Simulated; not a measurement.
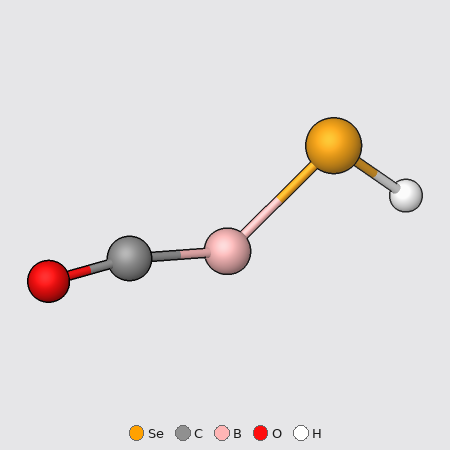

The geometry was computed by an optimisation with PBE0-D4/def2-TZVP. No frequency run is at hand to confirm it as a minimum. Properties computed with RKS PBE0-D4/def2-TZVPP.

Estimate the HOMO energy (Kohn–Sham orbital).

−5.88 eV.

What is the LUMO energy (Kohn–Sham orbital)?

−3.45 eV.

Run time: the PBE0-D4/def2-TZVPP run behind this (5 atoms in its input) needed 2.6 s on 2 threads of Arm Neoverse V1. The host was shared with other jobs. The program was a development build.
